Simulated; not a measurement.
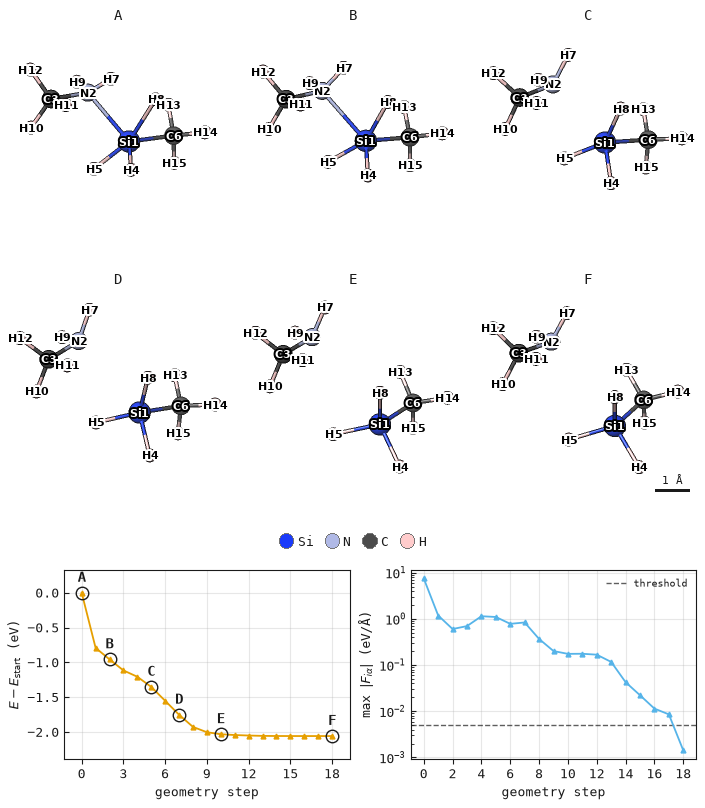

Frames of a relaxation of C$_{2}$H$_{11}$NSi (started from a transition state, displaced along its imaginary mode), marked on the history of the run. The picture is a ball-and-stick view, seen at a tilt.

Level of theory: RKS PBE0-D4/def2-TZVP. Settings: force threshold 0.005 eV/Å; at most 200 steps.

Describe the path.

After 18 geometry steps the energy has fallen by 2.057 eV. The largest force component goes from 7.5 to 0.0014 eV/Å. H4 moves most after the best rigid fit: 1.63 Å. By element the largest moves are H 1.63 Å, Si 0.82 Å, N 0.53 Å, C 0.33 Å. Among the contacts that change: Si1–H7 2.030 → 3.706 Å, Si1–N2 1.937 → 3.208 Å, Si1–C3 2.888 → 3.700 Å, Si1–H8 1.780 → 1.487 Å. Bonds break, among them: Si1–N2 (1.94 → 3.21 Å). Among the angles between lasting bonds that change: H5–Si1–H8 163.0° → 109.7°, C6–Si1–H8 88.4° → 112.4°, H4–Si1–H8 87.8° → 106.6°. From step 0 to 2: H7 moves most (0.34 Å), energy −0.956 eV. From step 2 to 5: H7 moves most (0.51 Å), energy −0.395 eV. From step 5 to 7: H7 moves most (0.39 Å), energy −0.400 eV. From step 7 to 10: H4 moves most (0.59 Å), energy −0.280 eV. From step 10 to 18: H13 moves most (0.31 Å), energy −0.026 eV.

| step | E − E(0), eV | largest force component, eV/Å |
| --- | --- | --- |
| 0 | 0.0000 | 7.4983 |
| 1 | -0.7907 | 1.1847 |
| 2 | -0.9559 | 0.6036 |
| 3 | -1.1144 | 0.6990 |
| 4 | -1.2058 | 1.1432 |
| 5 | -1.3511 | 1.1005 |
| 6 | -1.5511 | 0.7818 |
| 7 | -1.7514 | 0.8372 |
| 8 | -1.9259 | 0.3679 |
| 9 | -2.0023 | 0.2013 |
| 10 | -2.0313 | 0.1750 |
| 11 | -2.0424 | 0.1760 |
| 12 | -2.0496 | 0.1680 |
| 13 | -2.0547 | 0.1170 |
| 14 | -2.0564 | 0.0427 |
| 15 | -2.0570 | 0.0222 |
| 16 | -2.0571 | 0.0114 |
| 17 | -2.0572 | 0.0086 |
| 18 | -2.0572 | 0.0014 |

Run time: the PBE0-D4/def2-TZVP run behind this (15 atoms in its input) took 16 s (wall time) on 8 threads of Intel Xeon 6975P-C. The command was `dft run in.yaml --threads 8 --pin off --events-out ev --progress --plain --max-ram 19148MiB`. The host was shared, and the program was a development build.
